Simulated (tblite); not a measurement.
# Geometry relaxation, with input and output: CH₆Si₂

- system: CH₆Si₂
- method: GFN2-xTB geometry optimisation, gas phase (tblite 0.8.0)

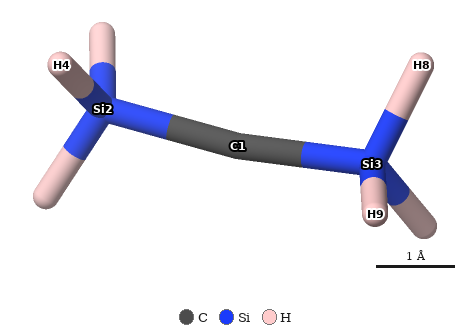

The input geometry (stick view, seen at a tilt; atoms are numbered from 1 in the order of the input). Bond lengths as drawn: C–Si 1.83 to 1.85 Å and H–Si 1.39 to 1.43 Å.

## Input
```
{"job": {"kind": "relax", "xc": "GFN2-xTB", "basis": "xTB"}, "charge": 0, "multiplicity": 1}
C     -0.301351     0.583574     1.192367
Si    -1.709149     0.697429     0.001919
Si     1.268200     0.487971     2.126465
H     -1.346305     1.627310    -1.025235
H     -2.866108     1.144272     0.673970
H     -1.932651    -0.555459    -0.566751
H      1.040416    -0.187396     3.363793
H      2.237709    -0.218852     1.355140
H      1.744570     1.812597     2.395695
```

The first line tells a small driver script what to run in tblite; the rest is the geometry in Å.

Run on 1 CPU thread, shared host.

Launched with:
```bash
OMP_NUM_THREADS=1 python <driver script> task.json out
```

## Output
```
step      E/eV     max force
  0    -230.98717    1.773
  1    -231.09940    0.693
  2    -231.13359    0.271
  3    -231.14119    0.311
  4    -231.14570    0.180
  5    -231.14650    0.062
  6    -231.14664    0.026
  7    -231.14668    0.023
  8    -231.14676    0.025
  9    -231.14685    0.031
 10    -231.14695    0.029
 11    -231.14701    0.022
 12    -231.14706    0.018
 13    -231.14709    0.018
 14    -231.14712    0.021
 15    -231.14717    0.023
 16    -231.14726    0.034
 17    -231.14741    0.047
 18    -231.14757    0.044
 19    -231.14767    0.023
 20    -231.14771    0.020
 21    -231.14775    0.024
 22    -231.14782    0.029
 23    -231.14796    0.047
 24    -231.14816    0.054
 25    -231.14834    0.039
 26    -231.14844    0.022
 27    -231.14850    0.028
 28    -231.14860    0.036
 29    -231.14878    0.040
 30    -231.14903    0.047
 31    -231.14920    0.031
 32    -231.14927    0.018
 33    -231.14931    0.017
 34    -231.14936    0.023
 35    -231.14946    0.031
 36    -231.14959    0.031
 37    -231.14967    0.016
 38    -231.14969    0.007
```

## Trajectory as extended XYZ (Å, eV, eV/Å), 24 of the 39 frames kept, from step=0 to step=38
```
9
Properties=species:S:1:pos:R:3:forces:R:3 step=0 energy=-230.98717
C    -0.3014    0.5836    1.1924   -0.2850   0.0230  -0.2210
Si   -1.7091    0.6974    0.0019    1.4170   0.6460   0.8490
Si    1.2682    0.4880    2.1265   -0.7010   0.1730  -0.3660
H    -1.3463    1.6273   -1.0252    0.1720   0.5280  -0.5580
H    -2.8661    1.1443    0.6740   -1.0370   0.4110   0.6150
H    -1.9327   -0.5555   -0.5668   -0.2920  -1.5990  -0.7040
H     1.0404   -0.1874    3.3638   -0.1370  -0.4170   0.7290
H     2.2377   -0.2189    1.3551    0.6210  -0.4560  -0.4750
H     1.7446    1.8126    2.3957    0.2420   0.6920   0.1310
9
Properties=species:S:1:pos:R:3:forces:R:3 step=2 energy=-231.13359
C    -0.3043    0.5840    1.1909    0.0080   0.0050   0.0720
Si   -1.6802    0.7083    0.0192   -0.2120  -0.0480  -0.1610
Si    1.2514    0.4916    2.1178    0.2000  -0.0230   0.1290
H    -1.3406    1.6448   -1.0434    0.0580   0.1910  -0.1720
H    -2.8942    1.1557    0.6910   -0.1500   0.0810   0.1190
H    -1.9398   -0.5952   -0.5839   -0.0230  -0.1980  -0.0630
H     1.0362   -0.1996    3.3848   -0.0430  -0.0990   0.1520
H     2.2552   -0.2319    1.3416    0.1160  -0.0960  -0.0970
H     1.7516    1.8336    2.3994    0.0450   0.1870   0.0210
9
Properties=species:S:1:pos:R:3:forces:R:3 step=3 energy=-231.14119
C    -0.3042    0.5841    1.1923   -0.0170   0.0080   0.0380
Si   -1.6815    0.7082    0.0178   -0.2420  -0.0470  -0.1890
Si    1.2534    0.4915    2.1193    0.2340  -0.0270   0.1440
H    -1.3388    1.6507   -1.0490    0.0200   0.0930  -0.0680
H    -2.9003    1.1586    0.6952   -0.0330   0.0350   0.0460
H    -1.9410   -0.6033   -0.5869    0.0000  -0.0600  -0.0050
H     1.0349   -0.2029    3.3901   -0.0200  -0.0480   0.0630
H     2.2595   -0.2353    1.3381    0.0440  -0.0390  -0.0330
H     1.7533    1.8397    2.4003    0.0140   0.0860   0.0050
9
Properties=species:S:1:pos:R:3:forces:R:3 step=5 energy=-231.14650
C    -0.3051    0.5846    1.1941   -0.0070   0.0100  -0.0120
Si   -1.6897    0.7071    0.0106   -0.0410  -0.0130  -0.0450
Si    1.2623    0.4907    2.1251    0.0290  -0.0040   0.0200
H    -1.3372    1.6579   -1.0550   -0.0260  -0.0020   0.0190
H    -2.9057    1.1620    0.6998    0.0340   0.0000  -0.0150
H    -1.9420   -0.6117   -0.5895    0.0000   0.0170   0.0150
H     1.0334   -0.2071    3.3964    0.0090  -0.0070   0.0000
H     2.2643   -0.2391    1.3346    0.0030   0.0020   0.0200
H     1.7550    1.8471    2.4011   -0.0010  -0.0030  -0.0020
9
Properties=species:S:1:pos:R:3:forces:R:3 step=7 energy=-231.14668
C    -0.3053    0.5851    1.1936    0.0030   0.0080  -0.0120
Si   -1.6911    0.7066    0.0090    0.0120  -0.0040  -0.0010
Si    1.2633    0.4905    2.1258   -0.0160   0.0010  -0.0050
H    -1.3382    1.6580   -1.0543   -0.0220   0.0090   0.0020
H    -2.9044    1.1621    0.6993    0.0100   0.0070  -0.0040
H    -1.9421   -0.6112   -0.5889   -0.0070  -0.0110   0.0000
H     1.0338   -0.2075    3.3965    0.0080  -0.0090   0.0050
H     2.2645   -0.2391    1.3354    0.0100  -0.0030   0.0150
H     1.7550    1.8471    2.4010    0.0010   0.0020   0.0000
9
Properties=species:S:1:pos:R:3:forces:R:3 step=8 energy=-231.14676
C    -0.3053    0.5857    1.1928    0.0100   0.0060  -0.0080
Si   -1.6913    0.7061    0.0081    0.0220  -0.0010   0.0120
Si    1.2630    0.4905    2.1260   -0.0190   0.0010  -0.0060
H    -1.3398    1.6583   -1.0538   -0.0170   0.0150  -0.0110
H    -2.9033    1.1623    0.6988   -0.0030   0.0090   0.0030
H    -1.9424   -0.6113   -0.5886   -0.0080  -0.0210  -0.0060
H     1.0344   -0.2080    3.3967    0.0060  -0.0060   0.0030
H     2.2650   -0.2392    1.3365    0.0090  -0.0030   0.0130
H     1.7550    1.8471    2.4009    0.0000   0.0010   0.0000
9
Properties=species:S:1:pos:R:3:forces:R:3 step=10 energy=-231.14695
C    -0.3046    0.5877    1.1901    0.0210  -0.0010  -0.0010
Si   -1.6910    0.7048    0.0061    0.0150   0.0040   0.0170
Si    1.2618    0.4904    2.1263    0.0020  -0.0020   0.0030
H    -1.3450    1.6606   -1.0536   -0.0070   0.0140  -0.0250
H    -2.9006    1.1639    0.6978   -0.0170   0.0060   0.0120
H    -1.9438   -0.6134   -0.5882   -0.0050  -0.0170  -0.0080
H     1.0362   -0.2100    3.3976    0.0000   0.0050  -0.0110
H     2.2671   -0.2399    1.3403   -0.0020   0.0020   0.0130
H     1.7551    1.8473    2.4009   -0.0070  -0.0100   0.0000
9
Properties=species:S:1:pos:R:3:forces:R:3 step=12 energy=-231.14706
C    -0.3029    0.5889    1.1884    0.0130  -0.0040  -0.0060
Si   -1.6902    0.7042    0.0054   -0.0060   0.0060  -0.0010
Si    1.2613    0.4902    2.1269    0.0170  -0.0030   0.0060
H    -1.3487    1.6628   -1.0548   -0.0070  -0.0050  -0.0120
H    -2.8998    1.1652    0.6979   -0.0050  -0.0030   0.0080
H    -1.9449   -0.6156   -0.5884    0.0030   0.0090   0.0030
H     1.0374   -0.2111    3.3978   -0.0060   0.0060  -0.0080
H     2.2684   -0.2403    1.3434   -0.0020   0.0010   0.0080
H     1.7548    1.8471    2.4008   -0.0080  -0.0080   0.0020
9
Properties=species:S:1:pos:R:3:forces:R:3 step=13 energy=-231.14709
C    -0.3021    0.5890    1.1878    0.0070  -0.0040  -0.0100
Si   -1.6900    0.7043    0.0054   -0.0080   0.0070  -0.0050
Si    1.2616    0.4901    2.1271    0.0120  -0.0020   0.0030
H    -1.3498    1.6632   -1.0556   -0.0080  -0.0110  -0.0060
H    -2.8998    1.1655    0.6982    0.0010  -0.0060   0.0050
H    -1.9452   -0.6159   -0.5884    0.0040   0.0160   0.0060
H     1.0375   -0.2112    3.3975   -0.0070   0.0020  -0.0010
H     2.2686   -0.2403    1.3444    0.0040  -0.0030   0.0030
H     1.7545    1.8468    2.4009   -0.0050  -0.0010   0.0040
9
Properties=species:S:1:pos:R:3:forces:R:3 step=15 energy=-231.14717
C    -0.2996    0.5891    1.1856   -0.0030  -0.0030  -0.0170
Si   -1.6900    0.7050    0.0053   -0.0020   0.0080  -0.0010
Si    1.2627    0.4897    2.1277   -0.0110   0.0000  -0.0090
H    -1.3529    1.6633   -1.0577   -0.0070  -0.0130   0.0000
H    -2.8997    1.1656    0.6992    0.0070  -0.0070   0.0050
H    -1.9454   -0.6155   -0.5880    0.0050   0.0160   0.0070
H     1.0372   -0.2111    3.3969   -0.0110  -0.0060   0.0150
H     2.2695   -0.2406    1.3468    0.0180  -0.0110  -0.0080
H     1.7534    1.8460    2.4014    0.0030   0.0160   0.0080
9
Properties=species:S:1:pos:R:3:forces:R:3 step=17 energy=-231.14741
C    -0.2919    0.5893    1.1765   -0.0100  -0.0010  -0.0200
Si   -1.6900    0.7079    0.0044    0.0130   0.0060   0.0120
Si    1.2650    0.4883    2.1288   -0.0410   0.0010  -0.0240
H    -1.3644    1.6629   -1.0644    0.0000  -0.0040   0.0010
H    -2.8982    1.1654    0.7029    0.0100  -0.0030   0.0110
H    -1.9457   -0.6129   -0.5858    0.0020  -0.0020   0.0020
H     1.0354   -0.2120    3.3969   -0.0160  -0.0110   0.0260
H     2.2748   -0.2428    1.3544    0.0300  -0.0160  -0.0180
H     1.7504    1.8453    2.4037    0.0120   0.0280   0.0100
9
Properties=species:S:1:pos:R:3:forces:R:3 step=18 energy=-231.14757
C    -0.2862    0.5895    1.1689   -0.0080   0.0010  -0.0160
Si   -1.6900    0.7102    0.0038    0.0140   0.0020   0.0130
Si    1.2660    0.4872    2.1292   -0.0390   0.0010  -0.0220
H    -1.3734    1.6626   -1.0697    0.0050   0.0040   0.0020
H    -2.8967    1.1653    0.7060    0.0110   0.0010   0.0150
H    -1.9459   -0.6110   -0.5841    0.0010  -0.0130  -0.0010
H     1.0337   -0.2130    3.3975   -0.0180  -0.0060   0.0170
H     2.2796   -0.2450    1.3600    0.0230  -0.0090  -0.0150
H     1.7484    1.8455    2.4057    0.0110   0.0200   0.0080
9
Properties=species:S:1:pos:R:3:forces:R:3 step=20 energy=-231.14771
C    -0.2824    0.5897    1.1628    0.0010   0.0010  -0.0050
Si   -1.6898    0.7119    0.0034   -0.0020  -0.0060  -0.0040
Si    1.2656    0.4864    2.1288   -0.0020   0.0000  -0.0030
H    -1.3797    1.6625   -1.0733    0.0070   0.0070   0.0040
H    -2.8951    1.1653    0.7091    0.0120   0.0030   0.0170
H    -1.9460   -0.6102   -0.5828    0.0000  -0.0130   0.0000
H     1.0315   -0.2138    3.3986   -0.0170   0.0070  -0.0080
H     2.2840   -0.2468    1.3634   -0.0010   0.0080  -0.0010
H     1.7473    1.8464    2.4075    0.0020  -0.0080   0.0010
9
Properties=species:S:1:pos:R:3:forces:R:3 step=21 energy=-231.14775
C    -0.2823    0.5897    1.1621    0.0040   0.0010  -0.0030
Si   -1.6898    0.7119    0.0033   -0.0070  -0.0080  -0.0100
Si    1.2652    0.4864    2.1284    0.0100   0.0000   0.0030
H    -1.3798    1.6627   -1.0734    0.0060   0.0050   0.0050
H    -2.8946    1.1654    0.7099    0.0120   0.0020   0.0150
H    -1.9460   -0.6106   -0.5827    0.0000  -0.0080   0.0020
H     1.0306   -0.2138    3.3987   -0.0160   0.0100  -0.0140
H     2.2845   -0.2468    1.3633   -0.0080   0.0120   0.0040
H     1.7475    1.8466    2.4077   -0.0020  -0.0140  -0.0010
9
Properties=species:S:1:pos:R:3:forces:R:3 step=23 energy=-231.14796
C    -0.2785    0.5901    1.1543    0.0120   0.0000   0.0030
Si   -1.6900    0.7120    0.0019   -0.0180  -0.0110  -0.0250
Si    1.2640    0.4857    2.1269    0.0430   0.0040   0.0200
H    -1.3838    1.6641   -1.0758   -0.0010  -0.0060   0.0120
H    -2.8897    1.1659    0.7177    0.0120  -0.0020   0.0050
H    -1.9459   -0.6129   -0.5812   -0.0030   0.0110   0.0040
H     1.0233   -0.2127    3.3978   -0.0130   0.0110  -0.0280
H     2.2889   -0.2465    1.3660   -0.0240   0.0180   0.0140
H     1.7470    1.8458    2.4098   -0.0070  -0.0250  -0.0060
9
Properties=species:S:1:pos:R:3:forces:R:3 step=25 energy=-231.14834
C    -0.2642    0.5913    1.1314    0.0170   0.0000   0.0040
Si   -1.6906    0.7135   -0.0024   -0.0040  -0.0090  -0.0090
Si    1.2644    0.4835    2.1249    0.0340   0.0100   0.0180
H    -1.4004    1.6662   -1.0842   -0.0080  -0.0140   0.0160
H    -2.8769    1.1667    0.7366    0.0090  -0.0050  -0.0100
H    -1.9465   -0.6153   -0.5765   -0.0150   0.0170  -0.0040
H     1.0057   -0.2104    3.3940   -0.0130  -0.0040  -0.0200
H     2.3000   -0.2461    1.3781   -0.0210   0.0070   0.0090
H     1.7437    1.8420    2.4155    0.0010  -0.0010  -0.0040
9
Properties=species:S:1:pos:R:3:forces:R:3 step=26 energy=-231.14844
C    -0.2588    0.5917    1.1240    0.0140   0.0010   0.0010
Si   -1.6906    0.7140   -0.0036    0.0080  -0.0070   0.0060
Si    1.2652    0.4830    2.1248    0.0120   0.0110   0.0090
H    -1.4069    1.6663   -1.0870   -0.0060  -0.0100   0.0110
H    -2.8729    1.1667    0.7417    0.0050  -0.0040  -0.0090
H    -1.9470   -0.6150   -0.5749   -0.0190   0.0080  -0.0090
H     1.0007   -0.2100    3.3923   -0.0150  -0.0120  -0.0080
H     2.3032   -0.2462    1.3829   -0.0090  -0.0030   0.0000
H     1.7424    1.8407    2.4172    0.0080   0.0170  -0.0010
9
Properties=species:S:1:pos:R:3:forces:R:3 step=28 energy=-231.14860
C    -0.2507    0.5925    1.1145    0.0070   0.0030  -0.0030
Si   -1.6898    0.7143   -0.0046    0.0200  -0.0070   0.0230
Si    1.2671    0.4831    2.1254   -0.0180   0.0110  -0.0040
H    -1.4163    1.6658   -1.0900    0.0020   0.0010   0.0000
H    -2.8676    1.1665    0.7471   -0.0030  -0.0020  -0.0010
H    -1.9493   -0.6140   -0.5737   -0.0200  -0.0090  -0.0150
H     0.9938   -0.2106    3.3898   -0.0150  -0.0170   0.0060
H     2.3069   -0.2466    1.3894    0.0100  -0.0130  -0.0110
H     1.7412    1.8404    2.4193    0.0170   0.0320   0.0050
9
Properties=species:S:1:pos:R:3:forces:R:3 step=30 energy=-231.14903
C    -0.2282    0.5947    1.0881   -0.0040   0.0060  -0.0090
Si   -1.6866    0.7127   -0.0062    0.0160  -0.0040   0.0300
Si    1.2710    0.4853    2.1264   -0.0450   0.0060  -0.0150
H    -1.4384    1.6648   -1.0958    0.0150   0.0100  -0.0110
H    -2.8510    1.1657    0.7651   -0.0090  -0.0030   0.0080
H    -1.9580   -0.6140   -0.5722   -0.0180  -0.0180  -0.0150
H     0.9683   -0.2129    3.3819   -0.0030  -0.0060   0.0080
H     2.3172   -0.2476    1.4043    0.0260  -0.0150  -0.0100
H     1.7411    1.8427    2.4258    0.0210   0.0240   0.0140
9
Properties=species:S:1:pos:R:3:forces:R:3 step=31 energy=-231.14920
C    -0.2185    0.5959    1.0760   -0.0060   0.0070  -0.0100
Si   -1.6849    0.7110   -0.0066    0.0000  -0.0020   0.0160
Si    1.2718    0.4869    2.1262   -0.0290   0.0030  -0.0100
H    -1.4462    1.6645   -1.0974    0.0160   0.0050  -0.0100
H    -2.8425    1.1652    0.7748   -0.0090  -0.0070   0.0070
H    -1.9625   -0.6152   -0.5721   -0.0150  -0.0100  -0.0100
H     0.9543   -0.2135    3.3777    0.0070   0.0030   0.0000
H     2.3218   -0.2476    1.4096    0.0190  -0.0080   0.0010
H     1.7422    1.8443    2.4291    0.0170   0.0080   0.0150
9
Properties=species:S:1:pos:R:3:forces:R:3 step=33 energy=-231.14931
C    -0.2164    0.5964    1.0723   -0.0020   0.0060  -0.0060
Si   -1.6848    0.7098   -0.0064   -0.0140  -0.0010  -0.0090
Si    1.2709    0.4878    2.1254    0.0070   0.0040  -0.0030
H    -1.4459    1.6647   -1.0972    0.0100  -0.0060   0.0000
H    -2.8397    1.1646    0.7791   -0.0070  -0.0090   0.0020
H    -1.9647   -0.6166   -0.5728   -0.0130   0.0060  -0.0040
H     0.9486   -0.2130    3.3759    0.0110   0.0070  -0.0060
H     2.3234   -0.2472    1.4102    0.0010   0.0030   0.0140
H     1.7439    1.8450    2.4308    0.0080  -0.0100   0.0110
9
Properties=species:S:1:pos:R:3:forces:R:3 step=35 energy=-231.14946
C    -0.2167    0.5976    1.0706    0.0030   0.0040   0.0000
Si   -1.6865    0.7086   -0.0063   -0.0090   0.0010  -0.0250
Si    1.2702    0.4894    2.1241    0.0310   0.0040  -0.0010
H    -1.4418    1.6640   -1.0966   -0.0020  -0.0150   0.0130
H    -2.8402    1.1627    0.7815   -0.0060  -0.0070  -0.0040
H    -1.9684   -0.6171   -0.5748   -0.0110   0.0160   0.0010
H     0.9472   -0.2119    3.3743    0.0060   0.0060  -0.0060
H     2.3244   -0.2470    1.4109   -0.0130   0.0110   0.0180
H     1.7473    1.8451    2.4336    0.0000  -0.0200   0.0040
9
Properties=species:S:1:pos:R:3:forces:R:3 step=36 energy=-231.14959
C    -0.2145    0.5991    1.0666    0.0040   0.0020   0.0030
Si   -1.6877    0.7074   -0.0065   -0.0020   0.0020  -0.0240
Si    1.2704    0.4914    2.1232    0.0310   0.0010   0.0000
H    -1.4408    1.6628   -1.0965   -0.0070  -0.0150   0.0150
H    -2.8396    1.1606    0.7844   -0.0040  -0.0040  -0.0070
H    -1.9734   -0.6168   -0.5766   -0.0080   0.0150   0.0030
H     0.9445   -0.2111    3.3718    0.0010   0.0050  -0.0030
H     2.3260   -0.2468    1.4141   -0.0120   0.0120   0.0130
H     1.7504    1.8450    2.4370   -0.0030  -0.0180   0.0000
9
Properties=species:S:1:pos:R:3:forces:R:3 step=38 energy=-231.14969
C    -0.2083    0.6011    1.0584    0.0000   0.0010   0.0040
Si   -1.6878    0.7065   -0.0073    0.0040   0.0000  -0.0020
Si    1.2719    0.4932    2.1227    0.0040  -0.0050  -0.0010
H    -1.4452    1.6610   -1.0976   -0.0040   0.0000   0.0020
H    -2.8369    1.1584    0.7887   -0.0010  -0.0010  -0.0050
H    -1.9797   -0.6154   -0.5777   -0.0040   0.0010   0.0010
H     0.9395   -0.2109    3.3684   -0.0040   0.0040   0.0030
H     2.3291   -0.2469    1.4208    0.0050   0.0030  -0.0030
H     1.7527    1.8444    2.4411   -0.0010  -0.0040   0.0000
```

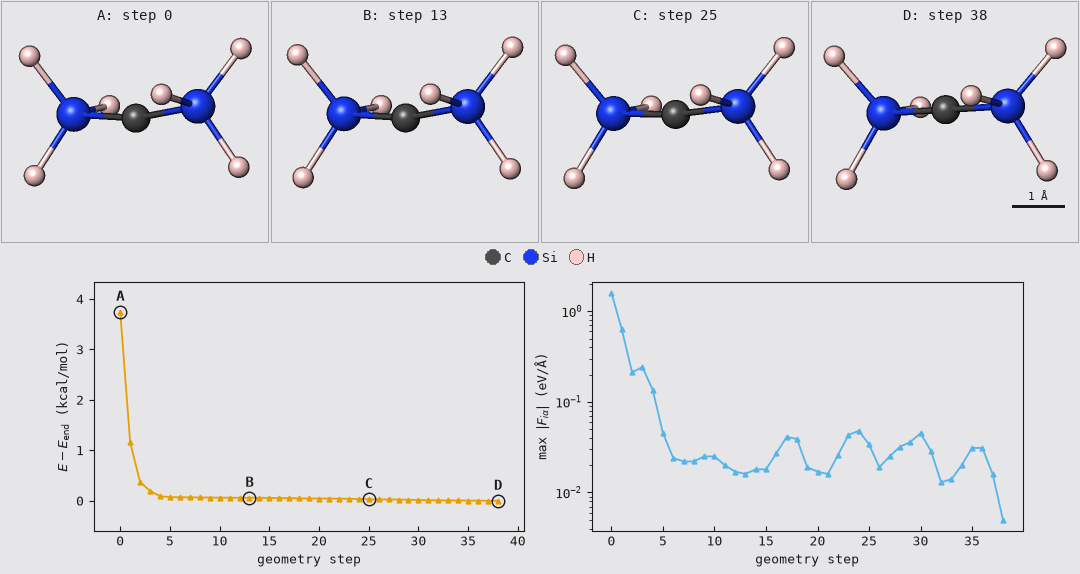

Frames of the relaxation (ball-and-stick view, seen at a tilt) above the curves, on which the letters mark them (steps are counted from 0).

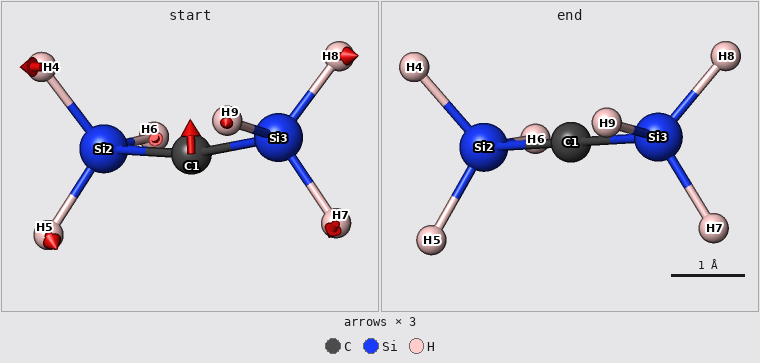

Before (left) and after (right) the relaxation, at one scale (ball-and-stick view, seen at a tilt). The red arrows give the displacements, magnified 3 times. Over 38 geometry steps the energy falls by 3.75 kcal/mol. Largest force component: 1.6 eV/Å at the start, 0.005 eV/Å at the end. The largest move after the best rigid fit is that of C1, 0.16 Å. Largest moves by element: C 0.16 Å, H 0.13 Å, Si 0.02 Å. Among the contacts that change: Si2–H6 1.394 → 1.469 Å, Si2–H5 1.411 → 1.469 Å, Si2–H4 1.432 → 1.469 Å, C1–Si2 1.847 → 1.826 Å. Among the angles that change: Si2–C1–Si3 170.5° → 179.9°. (Atoms are counted from 1 in the order of the input.)

## Summary

| quantity | value |
| --- | --- |
| outcome | converged |
| total energy | −231.1497 eV |
| wall time | 2.5 s |
| peak memory | 0.18 GiB |

Hardware used: one thread of Arm Neoverse N1. The machine was shared with other jobs.
